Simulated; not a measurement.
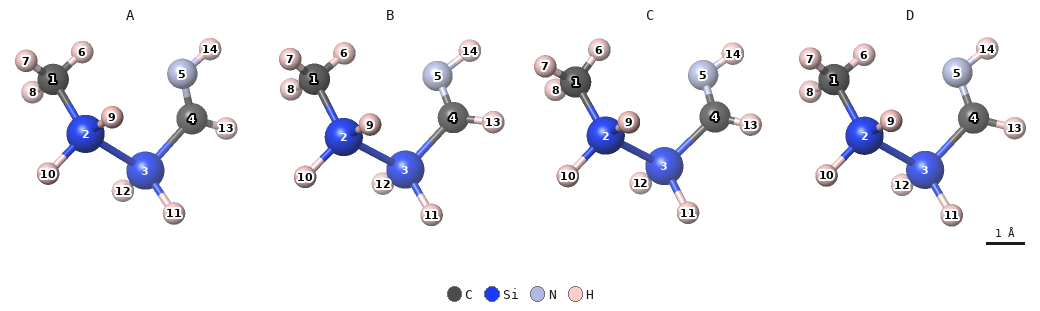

4 geometries from one relaxation of C$_{2}$H$_{9}$NSi$_{2}$ (coarse preliminary run), in shuffled order. The picture is a ball-and-stick view, seen at a tilt.

The start comes from a force field.

The calculation used RKS PBE-D4/def2-SVP. Set-up: force threshold 0.03 eV/Å; at most 200 steps.

> Put them in the order of the run, from the start to the converged end.

C, B, D, A. They are steps 0, 4, 10, 21, at +17.3 kcal/mol, +2.91 kcal/mol, +0.63 kcal/mol relative to the last. The largest move after the best rigid fit is that of H13, 1.04 Å. By element the largest moves are H 1.04 Å, N 0.85 Å, C 0.21 Å, Si 0.15 Å. Near-neighbour distances that change, for instance: C4–H13 0.999 → 1.121 Å, C1–Si2 1.785 → 1.893 Å, Si3–H12 1.444 → 1.511 Å, N5–H14 0.981 → 1.039 Å. Among the angles between lasting bonds that change: C4–Si3–H12 116.6° → 108.0°, Si2–C1–H6 116.6° → 108.2°, Si2–Si3–H11 107.7° → 113.9°. Among other motions, groups turn about Si3–C4 by about 55°. After 19 accepted moves (21 points after the start) the energy has fallen by 17.3 kcal/mol. Largest force component: 5.4 eV/Å at the start, 0.0029 eV/Å at the end. The line search rejected the trial steps at points 6, 14 of the run, counted from 0. Cost: 34 s on 4 threads of Arm Neoverse V1, with other jobs on the host.
